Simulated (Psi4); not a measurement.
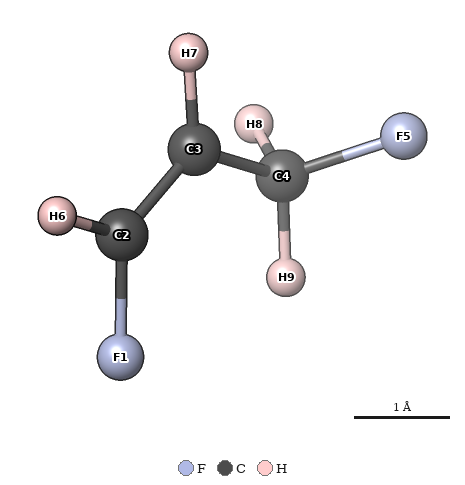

Fig. 1: The structure as given in the input (ball-and-stick view, seen at a tilt; atoms are numbered from 1 in the order of the input).

## Run report: C3H4F2, polarizability calculation

System: C3H4F2, SMILES FC=CCF.
Method: B3LYP/aug-pcseg-0, RKS (Psi4 1.11).

The geometry comes from this level: PBE0-D4/def2-TZVP.

### Input (job.in)
```
memory 1600 MB

molecule {
  0 1
  F     -1.771300     0.696200    -0.764200
  C     -0.756800    -0.083800    -1.148800
  C      0.269900    -0.355400    -0.364300
  C      0.439500     0.155200     1.019400
  F      1.656600     0.811400     1.133700
  H     -0.888900    -0.458700    -2.156900
  H      1.042400    -1.001300    -0.765600
  H      0.449800    -0.666700     1.742700
  H     -0.352600     0.856800     1.286900
  symmetry c1
}

set {
  basis                aug-pcseg-0
  reference            rks
  puream               true
  scf_type             pk
  dft_radial_points    99
  dft_spherical_points 590
}

e_tot, wfn = properties("b3lyp", properties=['dipole_polarizabilities'], return_wfn=True)
print_variables()
```

Launch command:
```bash
psi4 job.in job.out -n 1
```

### The program's output
```
Psi4 1.11 release

   => Loading Basis Set <=

    Name: AUG-PCSEG-0
    Role: ORBITAL
    Keyword: BASIS

         ---------------------------------------------------------
                                   SCF
                              RKS Reference
                        1 Threads,   1525 MiB Core
         ---------------------------------------------------------

  ==> Geometry <==

    Molecular point group: c1
    Full point group: C1

    Geometry (in Angstrom), charge = 0, multiplicity = 1:

       Center              X                  Y                   Z               Mass
    ------------   -----------------  -----------------  -----------------  -----------------
         F           -1.739321073167     0.389206062966    -0.779623263286    18.998403162730
         C           -0.724821073167    -0.390793937034    -1.164223263286    12.000000000000
         C            0.301878926833    -0.662393937034    -0.379723263286    12.000000000000
         C            0.471478926833    -0.151793937034     1.003976736714    12.000000000000
         F            1.688578926833     0.504406062966     1.118276736714    18.998403162730
         H           -0.856921073167    -0.765693937034    -2.172323263286     1.007825032230
         H            1.074378926833    -1.308293937034    -0.781023263286     1.007825032230
         H            0.481778926833    -0.973693937034     1.727276736714     1.007825032230
         H           -0.320621073167     0.549806062966     1.271476736714     1.007825032230

  Running in c1 symmetry.

  Rotational constants: A =      0.46133  B =      0.08861  C =      0.08056 [cm^-1]
  Rotational constants: A =  13830.45688  B =   2656.43761  C =   2415.24572 [MHz]
  Nuclear repulsion =  168.442552110584870

  Charge       = 0
  Multiplicity = 1
  Electrons    = 40
  Nalpha       = 20
  Nbeta        = 20

  ==> Algorithm <==

  SCF Algorithm Type is PK.
  DIIS enabled.
  MOM disabled.
  Fractional occupation disabled.
  Guess Type is SAD.
  Energy threshold   = 1.00e-06
  Density threshold  = 1.00e-06
  Integral threshold = 1.00e-12

  ==> Primary Basis <==

  Basis Set: AUG-PCSEG-0
    Blend: AUG-PCSEG-0
    Number of shells: 47
    Number of basis functions: 77
    Number of Cartesian functions: 77
    Spherical Harmonics?: true
    Max angular momentum: 1

  ==> DFT Potential <==

   => LibXC <=

    Version 7.1.2

   => Composite Functional: B3LYP <=

    B3LYP Hyb-GGA Exchange-Correlation Functional

    Deriv               =              1
    GGA                 =           TRUE
    Meta                =          FALSE

    Exchange Hybrid     =           TRUE
    MP2 Hybrid          =          FALSE

   => Exchange Functionals <=

    0.0800   Slater exchange
    0.7200         Becke 88

   => Exact (HF) Exchange <=

    0.2000               HF

   => Correlation Functionals <=

    0.1900   Vosko, Wilk & Nusair (VWN5_RPA)
    0.8100   Lee, Yang & Parr

   => LibXC Density Thresholds  <==

    XC_HYB_GGA_XC_B3LYP:  1.00E-15

   => Molecular Quadrature <=

    Radial Scheme          =       TREUTLER
    Pruning Scheme         =           NONE
    Nuclear Scheme         =       TREUTLER

    Blocking Scheme        =         OCTREE
    BS radius alpha        =              1
    Pruning alpha          =              1
    Radial Points          =             99
    Spherical Points       =            590
    Total Points           =         502446
    Total Blocks           =           3598
    Max Points             =            256
    Max Functions          =             75
    Weights Tolerance      =       1.00E-15

  ==> Integral Setup <==

  Using in-core PK algorithm.
   Calculation information:
      Number of atoms:                   9
      Number of AO shells:              47
      Number of primitives:             71
      Number of atomic orbitals:        77
      Number of basis functions:        77

      Integral cutoff                 1.00e-12
      Number of threads:                 1

  Performing in-core PK
  Using 9021012 doubles for integral storage.
  We computed 603108 shell quartets total.
  Whereas there are 636756 unique shell quartets.

  ==> DiskJK: Disk-Based J/K Matrices <==

    J tasked:                  Yes
    K tasked:                  Yes
    wK tasked:                  No
    Memory [MiB]:              268
    Schwarz Cutoff:          1E-12

  Cached 50.0% of DFT collocation blocks in 0.470 [GiB].

  Minimum eigenvalue in the overlap matrix is 6.3273498046E-05.
  Reciprocal condition number of the overlap matrix is 6.2250179392E-06.
    Using symmetric orthogonalization.

  ==> Pre-Iterations <==

  SCF Guess: Superposition of Atomic Densities via on-the-fly atomic UHF (no occupation information).

   -------------------------
    Irrep   Nso     Nmo
   -------------------------
     A         77      77
   -------------------------
    Total      77      77
   -------------------------

  ==> Iterations <==

                        Total Energy        Delta E     RMS |[F,P]|

   @RKS iter SAD:  -315.12419928816223   -3.15124e+02   0.00000e+00
   @RKS iter   1:  -315.26427013849548   -1.40071e-01   9.78842e-03 DIIS/ADIIS
   @RKS iter   2:  -315.16835357292933    9.59166e-02   1.05484e-02 DIIS/ADIIS
   @RKS iter   3:  -315.52648682849195   -3.58133e-01   2.38643e-03 DIIS/ADIIS
   @RKS iter   4:  -315.54236908520454   -1.58823e-02   7.16938e-04 DIIS/ADIIS
   @RKS iter   5:  -315.54371696690288   -1.34788e-03   1.19466e-04 DIIS/ADIIS
   @RKS iter   6:  -315.54374631379181   -2.93469e-05   4.48862e-05 DIIS
   @RKS iter   7:  -315.54375056782146   -4.25403e-06   8.66395e-06 DIIS
   @RKS iter   8:  -315.54375075873827   -1.90917e-07   1.86253e-06 DIIS
   @RKS iter   9:  -315.54375076863801   -9.89974e-09   5.02301e-07 DIIS
  Energy and wave function converged.

  ==> Post-Iterations <==

   Electrons on quadrature grid:
      Ntotal   =   39.9999995953 ; deviation = -4.047e-07

    Orbital Energies [Eh]
    ---------------------

    Doubly Occupied:

       1A    -24.750498     2A    -24.705399     3A    -10.299807
       4A    -10.283345     5A    -10.218387     6A     -1.272648
       7A     -1.217689     8A     -0.836893     9A     -0.722431
      10A     -0.619824    11A     -0.572182    12A     -0.543794
      13A     -0.517837    14A     -0.499359    15A     -0.494484
      16A     -0.452793    17A     -0.417950    18A     -0.369521
      19A     -0.366384    20A     -0.299105

    Virtual:

      21A     -0.032111    22A     -0.011846    23A      0.005290
      24A      0.018389    25A      0.032993    26A      0.048023
      27A      0.056121    28A      0.081649    29A      0.093197
      30A      0.109417    31A      0.115487    32A      0.124198
      33A      0.127667    34A      0.129011    35A      0.138740
      36A      0.153623    37A      0.154898    38A      0.166950
      39A      0.191482    40A      0.216096    41A      0.236269
      42A      0.250640    43A      0.274473    44A      0.313073
      45A      0.315023    46A      0.353972    47A      0.372261
      48A      0.385932    49A      0.393686    50A      0.396580
      51A      0.420053    52A      0.434734    53A      0.444595
      54A      0.677810    55A      0.782434    56A      0.807829
      57A      0.824637    58A      0.848871    59A      0.876902
      60A      0.882833    61A      0.911557    62A      0.920163
      63A      0.937637    64A      0.960966    65A      1.020300
      66A      1.068652    67A      1.096475    68A      1.151019
      69A      1.410922    70A      1.921793    71A      1.940673
      72A      2.064281    73A      2.153125    74A      2.173452
      75A      2.179812    76A      2.323907    77A      2.339569

    Final Occupation by Irrep:
              A
    DOCC [    20 ]
    NA   [    20 ]
    NB   [    20 ]

  @RKS Final Energy:  -315.54375076863801

   => Energetics <=

    Nuclear Repulsion Energy =            168.4425521105848702
    One-Electron Energy =                -766.7011007904370672
    Two-Electron Energy =                 313.8399042928410836
    DFT Exchange-Correlation Energy =     -31.1251063816268854
    Empirical Dispersion Energy =           0.0000000000000000
    VV10 Nonlocal Energy =                  0.0000000000000000
    Total Energy =                       -315.5437507686380059

Computation Completed

Properties will be evaluated at   0.000000,   0.000000,   0.000000 [a0]

Properties computed using the B3LYP density matrix

 Multipole Moments:

 ------------------------------------------------------------------------------------
     Multipole            Electronic (a.u.)      Nuclear  (a.u.)        Total (a.u.)
 ------------------------------------------------------------------------------------

 L = 1.  Multiply by 2.5417464519 to convert [e a0] to [Debye]
 Dipole X            :         -0.7046412            0.4028085           -0.3018327
 Dipole Y            :          2.3153581           -3.1846751           -0.8693170
 Dipole Z            :         -0.0710673           -0.2769026           -0.3479698
 Magnitude           :                                                    0.9838181

 ------------------------------------------------------------------------------------

         ---------------------------------------------------------
                       CPSCF Linear Response Solver
         ---------------------------------------------------------

   ==> Requested Responses <==

    Dipole polarizabilities

   ==> Coupled-Perturbed RKS Solver <==

    Maxiter             =         100
    Convergence         =   1.000E-06
    Number of equations =           3
   -----------------------------------------------------
     Iter   Residual RMS      Max RMS  Remain  Time [s]
   -----------------------------------------------------
    Guess      2.571e+00    2.825e+00       3         4
        1      1.323e+00    1.463e+00       3         8
        2      2.481e-01    2.529e-01       3        12
        3      1.203e-01    1.312e-01       3        16
        4      2.159e-02    2.326e-02       3        20
        5      6.337e-03    6.420e-03       3        24
        6      1.007e-03    1.093e-03       3        29
        7      3.373e-04    3.585e-04       3        33
        8      9.311e-05    1.055e-04       3        37
        9      3.066e-05    3.202e-05       3        41
       10      4.062e-06    4.582e-06       3        45
       11      4.481e-07    4.645e-07       0        49
   -----------------------------------------------------

    Solver has converged.

   ==> Response Properties <==

    => Dipole polarizabilities <=

              X          Y          Z
    ----- ---------- ---------- ----------
      X     38.94715   -2.90288    8.36142
      Y     -2.90288   28.44283    0.71912
      Z      8.36142    0.71912   37.74525

	total time  =         65 seconds =       1.08 minutes

  Variable Map:
  ----------------------------------------------------------------------------
  "CURRENT ENERGY"              =>    -315.543750768638
  "CURRENT REFERENCE ENERGY"    =>    -315.543750768638
  "DD SOLVATION ENERGY"         =>       0.000000000000
  "DFT FUNCTIONAL TOTAL ENERGY" =>    -315.543750768638
  "DFT TOTAL ENERGY"            =>    -315.543750768638
  "DFT VV10 ENERGY"             =>       0.000000000000
  "DFT XC ENERGY"               =>     -31.125106381627
  "DIPOLE POLARIZABILITY XX"    =>      38.947150210868
  "DIPOLE POLARIZABILITY XY"    =>      -2.902875332262
  "DIPOLE POLARIZABILITY XZ"    =>       8.361421275040
  "DIPOLE POLARIZABILITY YX"    =>      -2.902875499238
  "DIPOLE POLARIZABILITY YY"    =>      28.442832478706
  "DIPOLE POLARIZABILITY YZ"    =>       0.719122888628
  "DIPOLE POLARIZABILITY ZX"    =>       8.361416656188
  "DIPOLE POLARIZABILITY ZY"    =>       0.719118005465
  "DIPOLE POLARIZABILITY ZZ"    =>      37.745247714288
  "GRID ELECTRONS ALPHA"        =>      19.999999797661
  "GRID ELECTRONS BETA"         =>      19.999999797661
  "GRID ELECTRONS TOTAL"        =>      39.999999595323
  "NUCLEAR REPULSION ENERGY"    =>     168.442552110585
  "ONE-ELECTRON ENERGY"         =>    -766.701100790437
  "PCM POLARIZATION ENERGY"     =>       0.000000000000
  "PE ENERGY"                   =>       0.000000000000
  "SCF ITERATION ENERGY"        =>    -315.543750768638
  "SCF ITERATIONS"              =>       9.000000000000
  "SCF TOTAL ENERGY"            =>    -315.543750768638
  "TWO-ELECTRON ENERGY"         =>     313.839904292841
  "XC GRID RADIAL POINTS"       =>      99.000000000000
  "XC GRID SPHERICAL POINTS"    =>     590.000000000000
  "XC GRID TOTAL POINTS"        =>  502446.000000000000

  Array Variable Map:
  ----------------------------------------------------------------------------
  "B3LYP DIPOLE"                =>      -0.301832686608 ... -0.347969835540 1 by 3
  "SCF DIPOLE"                  =>      -0.301832686608 ... -0.347969835540 1 by 3
  "SCF TOTAL ENERGIES"          =>    -315.124199288162 ... -315.543750768638 1 by 10

    Psi4 run time: 0:01:05.58
```

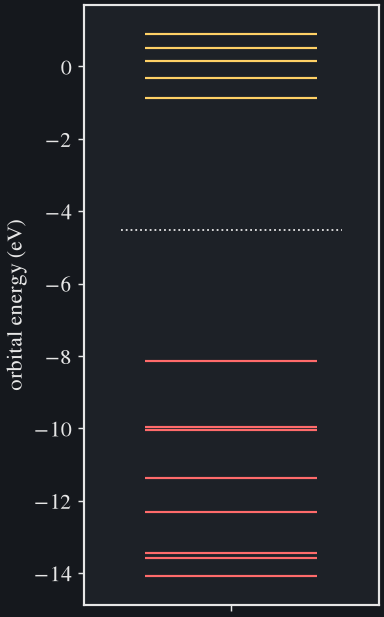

Fig. 2: Orbital energies near the frontier; the dotted line parts filled from empty levels, and levels within 0.02 eV of each other stand side by side. Highest filled −8.14 eV, lowest empty −0.87 eV, 7.27 eV apart.

### Results in brief

| quantity | value |
| --- | --- |
| outcome | converged |
| total energy | −315.543751 hartree |
| basis functions | 77 |
| HOMO | −8.14 eV |
| LUMO | −0.87 eV |
| dipole moment | 2.50 D |
| hardware | 1 thread of AMD EPYC (Zen 3), 128 GiB of memory available, shared host |
| wall time | 67 s |
| peak memory | 0.78 GiB |
